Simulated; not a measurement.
**Run report: C, geometry relaxation**

The run: geometry relaxation of C (Fm-3m, 1 atom in the cell). Method and program: DFT, PBE, PAW with the program's default frozen-core files, scalar-relativistic, no spin polarisation.

The structure was built on a prototype by a generator; it need not be a known phase. It belongs to a series of runs on one base structure; here: cell relaxed at zero pressure.

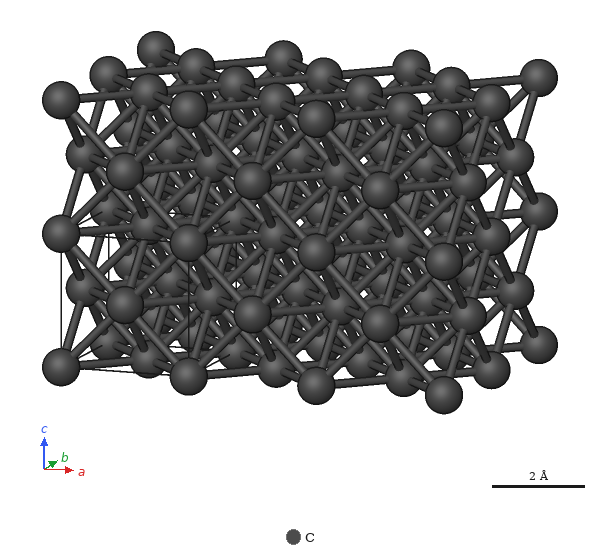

Figure 1. The structure as given in the input (ball-and-stick view of the cell 4 times as large as that of the calculation, set on its symmetry axes, repeated 3 × 2 × 2, seen slightly off an axis). Near neighbours in the crystal (not all of them lie inside the picture): C has 12 C at 2.09 Å.

Input file
```yaml
crystal:
  lattice:
    - [0.0, 1.4812480342, 1.4812480342]
    - [1.4812480342, 0.0, 1.4812480342]
    - [1.4812480342, 1.4812480342, 0.0]
  atoms:
    - { symbol: C, position: [0.0, 0.0, 0.0] }
kpoints:
  mp_grid: { grid: [23, 23, 23] }
scf:
  occupations: { method: fermi_dirac, width: 0.08 }
hamiltonian:
  xc: pbe
  pseudopotentials: { kind: paw }
output:
  forces: true
  stress: true
relax:
  f_tol: 0.005
  max_steps: 40
  cell: {}
```

Machine: 1 thread of Intel Xeon (Granite Rapids), 64 GiB of memory available, shared host.

Run as:
```bash
dft run input.yaml --threads 1 --pin off --max-ram 3584MiB --backend cpu --events-out ev --progress --plain --runs-dir out
```

Log
```
Engine: dft, x86_64-unknown-linux-gnu
Pseudopotentials: kind: paw
Pseudopotential: C, paw, valence charge 4, recommended cutoff 420 eV (normal), C.paw
Functional definition: PBE
  parameter kappa = 0.804
  parameter beta = 0.06672455060314922
  exchange = pbe_x(kappa = kappa, mu = beta*pi^2/3)
  correlation = pbe_c(beta = beta)
Crystal: 1 atoms, lattice volume = 6.500 Å³
Basis set: ecut = 420 eV, 137 PW (Γ), exchange–correlation on 30×30×30 points (8 copies of the dense FFT grid, shifted against one another)
Bands: 6, of which v1, the nominal top of the filled ones, is band 2 counted from 1 (1 counted from 0)
Symmetry: 48 space group operations
Space group: Fm-3m (ITA 225), of the structure as read, at distance tolerance 1.9e-5 Å
k-points: 364 of 12167
Non-local potential: C, projectors of the file, l = 0: 2, l = 1: 2, l = 2: 1
PAW form: soft (Blöchl's): semilocal exchange-correlation on the pseudo side does not see the compensation charge
PAW one-centre angular grid: C, 110 points (default); XC on 64 Gauss nodes
Initial density: superposition of atomic densities (neutral atoms: chi_scale 0, normalization atom), corrected by the library's trained network
Initial wavefunctions: pseudopotential atomic-orbital guess
Functional: x = pbe(κ = 0.804, μ = 0.2195149727645171), c = pbe(β = 0.06672455060314922)
SCF iter   1: F=—  HF=-246.320855 eV  |F-HF|=—  |Δ(HF+E_count)|=         —  Δρ=2.84e-3  dr2=7.25e-5  ethr=1.77e-3  ⟨swp⟩=4.8  Hψ=16947  notcnv=0
preconditioner: auto → none  [metal: Δε(μ)=0.084 eV  Ē_g=21.891 eV  σ=0.080 eV  W_gap=0.24  n_scr=0 (ndim 8)  ℏωp=29.1 eV  f_vac=0.000  D(μ)=0.30/eV (n_scr^D=0)]
SCF iter   2: F=—  HF=-246.320981 eV  |F-HF|=—  |Δ(HF+E_count)|=   1.27e-4  Δρ=1.51e-3  dr2=2.88e-5  ethr=1.81e-6  ⟨swp⟩=1.8  Hψ=5516  notcnv=0
SCF iter   3: F=—  HF=-246.321079 eV  |F-HF|=—  |Δ(HF+E_count)|=   9.81e-5  Δρ=4.18e-4  dr2=6.87e-6  ethr=7.21e-7  ⟨swp⟩=2.0  Hψ=2827  notcnv=0
SCF iter   4: F=—  HF=-246.321077 eV  |F-HF|=—  |Δ(HF+E_count)|=   2.27e-6  Δρ=1.70e-4  dr2=1.12e-6  ethr=1.72e-7  ⟨swp⟩=1.0  Hψ=2117  notcnv=0
iter 5 did not close the SCF: its close was put off for the readings that it lacked (scf_convergence_deferred on its scf_iter line)
SCF iter   5: F=-246.321077 eV  HF=-246.321077 eV  |F-HF|=1.61e-9  |Δ(HF+E_count)|=   3.86e-7  Δρ=9.62e-6  dr2=3.57e-9  ethr=2.79e-8  ⟨swp⟩=2.0  Hψ=2821  notcnv=0
SCF iter   6: F=-246.321077 eV  HF=-246.321077 eV  |F-HF|=2.78e-10  |Δ(HF+E_count)|=  8.91e-10  Δρ=3.91e-6  dr2=6.14e-10  ethr=8.92e-11  ⟨swp⟩=1.5  Hψ=5562  notcnv=0
SCF 1 converged in 6 iterations: F = -246.321077 eV  dr2 = 6.14e-10
  greatest PAW one-centre occupation: 0.752 electrons in one spin orbital (limit 2), on the C atom at site 0 (counted from 0), in its partial waves of l = 0
relax step   1: F+E_penalty+E_count = -246.32107665 eV  Δ(F+E_penalty+E_count) = +0.000e0 eV  max|allowed force component| = 0.000e0 eV/Å  Δτ_max = 0.0000 Å  P = +21.920 GPa  Ω = 6.500 Å³  (6 SCF iters, dr2 threshold 1.00e-7 eV, accepted)
Crystal: 1 atoms, lattice volume = 6.841 Å³
Initial density: handed on by an earlier stage of this run
Initial wavefunctions: those handed on with the density
iter 1 solved again at ethr=5.52e-6 eV; its pass at ethr=3.10e-3 eV (dr2=2.21e-4 eV) is discarded
SCF iter   1: F=—  HF=-246.354519 eV  |F-HF|=—  |Δ(HF+E_count)|=         —  Δρ=2.28e-3  dr2=2.14e-4  ethr=5.52e-6  ⟨swp⟩=1.0  Hψ=20689  notcnv=0
preconditioner: auto → none  [metal: Δε(μ)=0.019 eV  Ē_g=21.229 eV  σ=0.080 eV  W_gap=0.06  n_scr=0 (ndim 8)  ℏωp=28.4 eV  f_vac=0.000  D(μ)=0.38/eV (n_scr^D=0)]
SCF iter   2: F=—  HF=-246.354538 eV  |F-HF|=—  |Δ(HF+E_count)|=   1.90e-5  Δρ=9.29e-4  dr2=3.42e-5  ethr=5.36e-6  ⟨swp⟩=1.0  Hψ=2184  notcnv=0
SCF iter   3: F=—  HF=-246.354557 eV  |F-HF|=—  |Δ(HF+E_count)|=   1.95e-5  Δρ=8.39e-5  dr2=1.79e-7  ethr=8.55e-7  ⟨swp⟩=2.0  Hψ=2895  notcnv=0
SCF iter   4: F=-246.354558 eV  HF=-246.354558 eV  |F-HF|=1.54e-10  |Δ(HF+E_count)|=   3.71e-7  Δρ=1.89e-6  dr2=1.06e-10  ethr=2.50e-9  ⟨swp⟩=3.5  Hψ=4945  notcnv=0
SCF 2 converged in 4 iterations: F = -246.354558 eV  dr2 = 1.06e-10
  greatest PAW one-centre occupation: 0.755 electrons in one spin orbital (limit 2), on the C atom at site 0 (counted from 0), in its partial waves of l = 0
relax step   2: F+E_penalty+E_count = -246.35455776 eV  Δ(F+E_penalty+E_count) = -3.348e-2 eV  max|allowed force component| = 0.000e0 eV/Å  Δτ_max = 0.0000 Å  P = +11.098 GPa  Ω = 6.841 Å³  energy of the carried Pulay correction = -1.115e-3 eV  (4 SCF iters, dr2 threshold 1.00e-7 eV, accepted)
Crystal: 1 atoms, lattice volume = 7.229 Å³
iter 1 solved again at ethr=5.97e-6 eV; its pass at ethr=3.10e-3 eV (dr2=2.39e-4 eV) is discarded
SCF iter   1: F=—  HF=-246.368027 eV  |F-HF|=—  |Δ(HF+E_count)|=         —  Δρ=2.30e-3  dr2=2.30e-4  ethr=5.97e-6  ⟨swp⟩=1.0  Hψ=20650  notcnv=0
preconditioner: auto → none  [metal: Δε(μ)=0.019 eV  Ē_g=20.545 eV  σ=0.080 eV  W_gap=0.06  n_scr=0 (ndim 8)  ℏωp=27.6 eV  f_vac=0.000  D(μ)=0.40/eV (n_scr^D=0)]
SCF iter   2: F=—  HF=-246.368052 eV  |F-HF|=—  |Δ(HF+E_count)|=   2.41e-5  Δρ=9.41e-4  dr2=3.66e-5  ethr=5.76e-6  ⟨swp⟩=1.0  Hψ=2184  notcnv=0
SCF iter   3: F=—  HF=-246.368074 eV  |F-HF|=—  |Δ(HF+E_count)|=   2.24e-5  Δρ=9.35e-5  dr2=2.40e-7  ethr=9.16e-7  ⟨swp⟩=2.0  Hψ=2895  notcnv=0
SCF iter   4: F=-246.368074 eV  HF=-246.368074 eV  |F-HF|=2.17e-10  |Δ(HF+E_count)|=   4.62e-7  Δρ=2.15e-6  dr2=1.66e-10  ethr=2.50e-9  ⟨swp⟩=3.7  Hψ=5087  notcnv=0
SCF 3 converged in 4 iterations: F = -246.368074 eV  dr2 = 1.66e-10
  greatest PAW one-centre occupation: 0.759 electrons in one spin orbital (limit 2), on the C atom at site 0 (counted from 0), in its partial waves of l = 0
relax step   3: F+E_penalty+E_count = -246.36807445 eV  Δ(F+E_penalty+E_count) = -1.352e-2 eV  max|allowed force component| = 0.000e0 eV/Å  Δτ_max = 0.0000 Å  P = +1.396 GPa  Ω = 7.229 Å³  energy of the carried Pulay correction = -2.319e-3 eV  (4 SCF iters, dr2 threshold 1.00e-7 eV, accepted)
Crystal: 1 atoms, lattice volume = 7.294 Å³
iter 1 solved again at ethr=1.58e-7 eV; its pass at ethr=3.10e-3 eV (dr2=6.31e-6 eV) is discarded
SCF iter   1: F=—  HF=-246.368148 eV  |F-HF|=—  |Δ(HF+E_count)|=         —  Δρ=3.73e-4  dr2=6.19e-6  ethr=1.58e-7  ⟨swp⟩=1.5  Hψ=19523  notcnv=0
preconditioner: auto → none  [metal: Δε(μ)=0.009 eV  Ē_g=20.437 eV  σ=0.080 eV  W_gap=0.03  n_scr=0 (ndim 8)  ℏωp=27.5 eV  f_vac=0.000  D(μ)=0.40/eV (n_scr^D=0)]
SCF iter   2: F=—  HF=-246.368149 eV  |F-HF|=—  |Δ(HF+E_count)|=   1.26e-6  Δρ=1.53e-4  dr2=9.81e-7  ethr=1.55e-7  ⟨swp⟩=1.0  Hψ=2184  notcnv=0
SCF iter   3: F=-246.368150 eV  HF=-246.368150 eV  |F-HF|=1.20e-8  |Δ(HF+E_count)|=   5.37e-7  Δρ=1.55e-5  dr2=6.74e-9  ethr=2.50e-9  ⟨swp⟩=2.0  Hψ=6891  notcnv=0
SCF 4 converged in 3 iterations: F = -246.368150 eV  dr2 = 6.74e-9
  greatest PAW one-centre occupation: 0.760 electrons in one spin orbital (limit 2), on the C atom at site 0 (counted from 0), in its partial waves of l = 0
relax step   4: F+E_penalty+E_count = -246.36814956 eV  Δ(F+E_penalty+E_count) = -7.511e-5 eV  max|allowed force component| = 0.000e0 eV/Å  Δτ_max = 0.0000 Å  P = -0.060 GPa  Ω = 7.294 Å³  energy of the carried Pulay correction = -2.515e-3 eV  (3 SCF iters, dr2 threshold 1.00e-7 eV, accepted)
Crystal: 1 atoms, lattice volume = 7.291 Å³
iter 1 solved again at ethr=3.61e-10 eV; its pass at ethr=3.10e-3 eV (dr2=1.45e-8 eV) is discarded
SCF iter   1: F=—  HF=-246.368157 eV  |F-HF|=—  |Δ(HF+E_count)|=         —  Δρ=1.90e-5  dr2=1.43e-8  ethr=3.61e-10  ⟨swp⟩=1.3  Hψ=19237  notcnv=0
preconditioner: auto → none  [metal: Δε(μ)=0.010 eV  Ē_g=20.441 eV  σ=0.080 eV  W_gap=0.03  n_scr=0 (ndim 8)  ℏωp=27.5 eV  f_vac=0.000  D(μ)=0.40/eV (n_scr^D=0)]
SCF iter   2: F=-246.368158 eV  HF=-246.368158 eV  |F-HF|=4.33e-10  |Δ(HF+E_count)|=   7.89e-7  Δρ=7.43e-6  dr2=2.05e-9  ethr=2.25e-10  ⟨swp⟩=2.0  Hψ=6177  notcnv=0
SCF 5 converged in 2 iterations: F = -246.368158 eV  dr2 = 2.05e-9
relax step   5: F+E_penalty+E_count = -246.36815818 eV  Δ(F+E_penalty+E_count) = -8.615e-6 eV  max|allowed force component| = 0.000e0 eV/Å  Δτ_max = 0.0000 Å  P = +0.000 GPa  Ω = 7.291 Å³  energy of the carried Pulay correction = -2.507e-3 eV  (2 SCF iters, dr2 threshold 9.01e-9 eV, accepted)
Initial wavefunctions: pseudopotential atomic-orbital guess (no wavefunctions were taken with the density)
iter 1 solved again at ethr=1.33e-6 eV; its pass at ethr=3.10e-3 eV (dr2=5.34e-5 eV) is discarded
SCF iter   1: F=—  HF=-246.372876 eV  |F-HF|=—  |Δ(HF+E_count)|=         —  Δρ=7.62e-4  dr2=7.01e-6  ethr=1.33e-6  ⟨swp⟩=2.2  Hψ=22490  notcnv=0
preconditioner: auto → none  [metal: Δε(μ)=0.011 eV  Ē_g=20.437 eV  σ=0.080 eV  W_gap=0.03  n_scr=0 (ndim 8)  ℏωp=27.5 eV  f_vac=0.000  D(μ)=0.40/eV (n_scr^D=0)]
SCF iter   2: F=—  HF=-246.372887 eV  |F-HF|=—  |Δ(HF+E_count)|=   1.11e-5  Δρ=3.73e-4  dr2=1.36e-6  ethr=1.75e-7  ⟨swp⟩=2.0  Hψ=2890  notcnv=0
SCF iter   3: F=—  HF=-246.372891 eV  |F-HF|=—  |Δ(HF+E_count)|=   3.93e-6  Δρ=4.06e-5  dr2=2.02e-8  ethr=3.41e-8  ⟨swp⟩=2.0  Hψ=2895  notcnv=0
SCF iter   4: F=—  HF=-246.372891 eV  |F-HF|=—  |Δ(HF+E_count)|=   8.87e-9  Δρ=7.80e-7  dr2=9.76e-12  ethr=1.00e-12  ⟨swp⟩=3.6  Hψ=7947  notcnv=0
SCF iter   5: F=-246.372891 eV  HF=-246.372891 eV  |F-HF|=3.98e-13  |Δ(HF+E_count)|=  1.85e-11  Δρ=8.92e-8  dr2=1.71e-13  ethr=1.00e-12  ⟨swp⟩=3.0  Hψ=6898  notcnv=0
SCF 6 converged in 5 iterations: F = -246.372891 eV  dr2 = 1.71e-13
relax step   6: F+E_penalty+E_count = -246.37289138 eV  Δ(F+E_penalty+E_count) = -4.733e-3 eV  max|allowed force component| = 0.000e0 eV/Å  Δτ_max = 0.0000 Å  P = +0.967 GPa  Ω = 7.291 Å³  stress off target by 9.67e-1 GPa  SCF on the basis re-selected at this cell (its energy is not comparable with the rows above)  (5 SCF iters)
basis re-selected at this cell: Δ(F+E_penalty+E_count) = -4.733e-3 eV, ΔP = +0.967 GPa vs the last step (what re-selecting the basis moved, of the pressure what is left beyond the Pulay correction that the steps carried, after the strain that the cell walked since its last selection, with what the two solves' SCF thresholds leave and, on support functions, any second-order correction that the steps lacked; it is no measure of the basis error at this ecutwfc). This SCF's stress stands 9.67e-1 GPa from its target on what of the cell is left free (relax.cell.stress_tol is 5.00e-2 GPa) and its largest allowed force component is 0.00e0 eV/Å (relax.f_tol is 5.00e-3 eV/Å): not within both, so this SCF does not close the relaxation
Crystal: 1 atoms, lattice volume = 7.335 Å³
iter 1 solved again at ethr=6.55e-8 eV; its pass at ethr=3.10e-3 eV (dr2=2.62e-6 eV) is discarded
SCF iter   1: F=—  HF=-246.372875 eV  |F-HF|=—  |Δ(HF+E_count)|=         —  Δρ=2.34e-4  dr2=2.57e-6  ethr=6.55e-8  ⟨swp⟩=1.7  Hψ=19555  notcnv=0
preconditioner: auto → none  [metal: Δε(μ)=0.018 eV  Ē_g=20.366 eV  σ=0.080 eV  W_gap=0.05  n_scr=0 (ndim 8)  ℏωp=27.4 eV  f_vac=0.000  D(μ)=0.39/eV (n_scr^D=0)]
SCF iter   2: F=—  HF=-246.372876 eV  |F-HF|=—  |Δ(HF+E_count)|=   8.12e-7  Δρ=9.57e-5  dr2=4.12e-7  ethr=6.43e-8  ⟨swp⟩=1.0  Hψ=2184  notcnv=0
SCF iter   3: F=-246.372876 eV  HF=-246.372876 eV  |F-HF|=4.56e-9  |Δ(HF+E_count)|=   2.09e-7  Δρ=9.46e-6  dr2=2.70e-9  ethr=2.50e-9  ⟨swp⟩=3.6  Hψ=5089  notcnv=0
SCF 7 converged in 3 iterations: F = -246.372876 eV  dr2 = 2.70e-9
relax step   7: F+E_penalty+E_count = -246.37287573 eV  Δ(F+E_penalty+E_count) = +1.565e-5 eV  max|allowed force component| = 0.000e0 eV/Å  Δτ_max = 0.0000 Å  P = +0.065 GPa  Ω = 7.335 Å³  energy of the carried Pulay correction = -1.563e-4 eV  (3 SCF iters, dr2 threshold 1.00e-7 eV, accepted)
Crystal: 1 atoms, lattice volume = 7.338 Å³
iter 1 solved again at ethr=4.75e-10 eV; its pass at ethr=3.10e-3 eV (dr2=1.90e-8 eV) is discarded
SCF iter   1: F=—  HF=-246.372864 eV  |F-HF|=—  |Δ(HF+E_count)|=         —  Δρ=2.13e-5  dr2=1.87e-8  ethr=4.75e-10  ⟨swp⟩=1.4  Hψ=19372  notcnv=0
preconditioner: auto → none  [metal: Δε(μ)=0.020 eV  Ē_g=20.360 eV  σ=0.080 eV  W_gap=0.06  n_scr=0 (ndim 8)  ℏωp=27.4 eV  f_vac=0.000  D(μ)=0.39/eV (n_scr^D=0)]
SCF iter   2: F=-246.372865 eV  HF=-246.372865 eV  |F-HF|=5.15e-9  |Δ(HF+E_count)|=   6.44e-7  Δρ=1.02e-5  dr2=3.99e-9  ethr=2.62e-10  ⟨swp⟩=2.0  Hψ=6177  notcnv=0
SCF 8 converged in 2 iterations: F = -246.372865 eV  dr2 = 3.99e-9
relax step   8: F+E_penalty+E_count = -246.37286489 eV  Δ(F+E_penalty+E_count) = +1.084e-5 eV  max|allowed force component| = 0.000e0 eV/Å  Δτ_max = 0.0000 Å  P = +0.001 GPa  Ω = 7.338 Å³  energy of the carried Pulay correction = -1.678e-4 eV  (2 SCF iters, dr2 threshold 1.05e-8 eV, accepted)
iter 1 solved again at ethr=8.72e-7 eV; its pass at ethr=3.10e-3 eV (dr2=3.49e-5 eV) is discarded
SCF iter   1: F=—  HF=-246.373036 eV  |F-HF|=—  |Δ(HF+E_count)|=         —  Δρ=3.07e-5  dr2=1.16e-8  ethr=8.72e-7  ⟨swp⟩=2.4  Hψ=22590  notcnv=0
eigensolver tolerance schedule: the retry pair's looser diagonalisation over-reported the residual by 3012.63 of it (diagonalisation noise at 5.56 of the residual, at the tolerance the schedule requests for it); recorded, not acted on — ethr = c·dr2/N_el stays at c = 1.0e-1
SCF iter   2: F=—  HF=-246.373036 eV  |F-HF|=—  |Δ(HF+E_count)|=   4.73e-7  Δρ=1.55e-5  dr2=2.96e-9  ethr=2.89e-10  ⟨swp⟩=1.8  Hψ=2502  notcnv=0
SCF iter   3: F=-246.373036 eV  HF=-246.373036 eV  |F-HF|=8.33e-12  |Δ(HF+E_count)|=   7.16e-9  Δρ=4.56e-7  dr2=2.29e-12  ethr=1.00e-12  ⟨swp⟩=3.0  Hψ=7656  notcnv=0
SCF 9 converged in 3 iterations: F = -246.373036 eV  dr2 = 2.29e-12
relax step   9: F+E_penalty+E_count = -246.37303631 eV  Δ(F+E_penalty+E_count) = -1.714e-4 eV  max|allowed force component| = 0.000e0 eV/Å  Δτ_max = 0.0000 Å  P = +0.019 GPa  Ω = 7.338 Å³  stress off target by 1.94e-2 GPa  SCF on the basis re-selected at this cell (its energy is not comparable with the rows above)  (3 SCF iters)
```

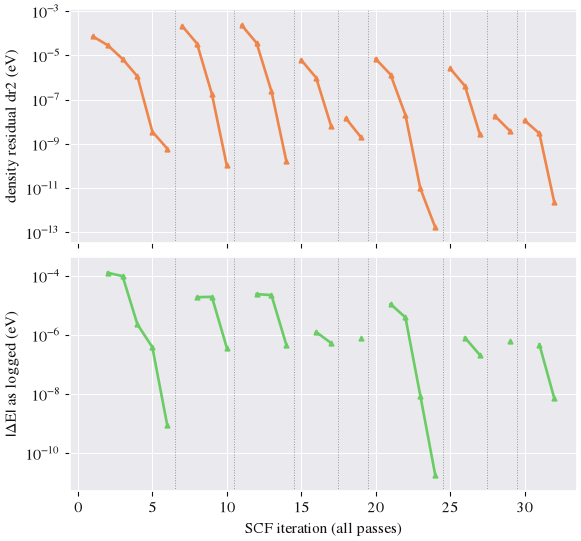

Figure 2. Convergence of the self-consistent field: density residual dr2 and size of the energy change against the SCF iteration. The dotted lines part the SCF passes of the relaxation: geometry steps, rejected trials and re-solves on a re-selected basis. The 9 passes take 2 to 6 iterations each, 32 in all.

```
basis re-selected at this cell: Δ(F+E_penalty+E_count) = -1.714e-4 eV, ΔP = +0.019 GPa vs the last step (what re-selecting the basis moved, of the pressure what is left beyond the Pulay correction that the steps carried, after the strain that the cell walked since its last selection, with what the two solves' SCF thresholds leave and, on support functions, any second-order correction that the steps lacked; it is no measure of the basis error at this ecutwfc). This SCF's stress stands 1.94e-2 GPa from its target on what of the cell is left free (relax.cell.stress_tol is 5.00e-2 GPa) and its largest allowed force component is 0.00e0 eV/Å (relax.f_tol is 5.00e-3 eV/Å): within both
SCF converged after 3 iterations
Free energy (F): -246.373036 eV
Harris-Foulkes:  -246.373036 eV  (|F-HF|=8.33e-12)
Internal energy: -246.364865 eV  (E = F + TS)
E sigma→0 (E₀):  -246.368951 eV
Entropy (-TS):   -0.008171 eV (-8.171 meV/atom)
Fermi energy:    10.345882 eV
--- Per-component energies (eV) ---
  E_band       = 12.800685
  E_kinetic    = 77.070110
  E_local      = -43.509280  (includes V_loc(G=0)·N_el)
  E_nonlocal   = 28.808709
  E_hartree    = 5.669885
  E_xc         = -46.082690
  E_vxc        = -56.948557  (∫ρ·V_xc dr)
  E_paw        = -97.103374  (= ΣΔE_a)
  E_vpaw       = -3.960071  (= ΣTr[D̂ρ^β])
  E_aug_tail   = 0.000001  (compensation charges beyond the density's cutoff)
  E_ewald      = -171.218226
  E_smearing   = -0.008171  (= −TS)
  E_closure    = 0.000000  (closes the sum)
  Σ components = -246.373036   (vs F -246.373036, Δ=0.00e0)
--- Forces (eV/Å), atoms counted from 1 ---
  atom   1  C      0.00000000    -0.00000000     0.00000000
  max |Σ_I F_I| component: 1.28e-33 eV/Å
--- Stress (GPa, compression-positive) ---
        0.019379       0.000000       0.000000
        0.000000       0.019379      -0.000000
        0.000000       0.000000       0.019379
  P = ⅓ Tr σ = 0.0194 GPa (0.194 kbar)
--- Relaxed structure (7 steps of the walk, 7 accepted, 2 SCFs on fresh bases) ---
  F+E_penalty+E_count = -246.37303631 eV   max|allowed force component| = 0.000e0 eV/Å   (the final SCF, on the basis selected at the relaxed cell)
  cell:  # Å, volume = 7.3383 Å³
    - [-6.369215220264791e-35, 1.5423682422195255, 1.5423682422195255]
    - [1.5423682422195255, 7.802288427162825e-33, 1.5423682422195255]
    - [1.5423682422195255, 1.5423682422195255, 3.547652777903555e-33]
  atoms:
    - { symbol: C, position: [0.0, 0.0, 0.0] }
```

Trajectory as extended XYZ (Å, eV, eV/Å), 9 frames, from step=1 to step=9
```
1
Lattice="0.0000 1.4812 1.4812 1.4812 0.0000 1.4812 1.4812 1.4812 0.0000" Properties=species:S:1:pos:R:3:forces:R:3 step=1 energy=-246.32108 pressure_GPa=21.92
C     0.0000    0.0000    0.0000    0.0000   0.0000   0.0000
1
Lattice="0.0000 1.5067 1.5067 1.5067 0.0000 1.5067 1.5067 1.5067 0.0000" Properties=species:S:1:pos:R:3:forces:R:3 step=2 energy=-246.35456 pressure_GPa=11.10
C     0.0000    0.0000    0.0000    0.0000   0.0000   0.0000
1
Lattice="0.0000 1.5347 1.5347 1.5347 0.0000 1.5347 1.5347 1.5347 0.0000" Properties=species:S:1:pos:R:3:forces:R:3 step=3 energy=-246.36807 pressure_GPa=1.40
C     0.0000    0.0000    0.0000    0.0000   0.0000   0.0000
1
Lattice="0.0000 1.5393 1.5393 1.5393 0.0000 1.5393 1.5393 1.5393 0.0000" Properties=species:S:1:pos:R:3:forces:R:3 step=4 energy=-246.36815 pressure_GPa=-0.06
C     0.0000    0.0000    0.0000    0.0000   0.0000   0.0000
1
Lattice="0.0000 1.5391 1.5391 1.5391 0.0000 1.5391 1.5391 1.5391 0.0000" Properties=species:S:1:pos:R:3:forces:R:3 step=5 energy=-246.36816 pressure_GPa=0.00
C     0.0000    0.0000    0.0000    0.0000   0.0000   0.0000
1
Lattice="0.0000 1.5391 1.5391 1.5391 0.0000 1.5391 1.5391 1.5391 0.0000" Properties=species:S:1:pos:R:3:forces:R:3 step=6 energy=-246.37289 pressure_GPa=0.97
C     0.0000    0.0000    0.0000    0.0000   0.0000   0.0000
1
Lattice="0.0000 1.5421 1.5421 1.5421 0.0000 1.5421 1.5421 1.5421 0.0000" Properties=species:S:1:pos:R:3:forces:R:3 step=7 energy=-246.37288 pressure_GPa=0.06
C     0.0000    0.0000    0.0000    0.0000   0.0000   0.0000
1
Lattice="0.0000 1.5424 1.5424 1.5424 0.0000 1.5424 1.5424 1.5424 0.0000" Properties=species:S:1:pos:R:3:forces:R:3 step=8 energy=-246.37286 pressure_GPa=0.00
C     0.0000    0.0000    0.0000    0.0000   0.0000   0.0000
1
Lattice="0.0000 1.5424 1.5424 1.5424 0.0000 1.5424 1.5424 1.5424 0.0000" Properties=species:S:1:pos:R:3:forces:R:3 step=9 energy=-246.37304 pressure_GPa=0.02
C     0.0000    0.0000    0.0000    0.0000   0.0000   0.0000
```

Key numbers

```csv
quantity,value
outcome,converged
space group (tolerance 0.01 Å),Fm-3m (225)
electrons treated,4
free energy,−246.3730 eV
Fermi energy,10.346 eV
pressure,0.02 GPa
final volume,7.34 Å³
largest force (length of the vector) at the end,under 0.001 eV/Å
final cell,"a = 2.181 Å, b = 2.181 Å, c = 2.181 Å, α = 60.00°, β = 60.00°, γ = 60.00°"
wall time,5.1 s
peak memory,0.34 GiB
```
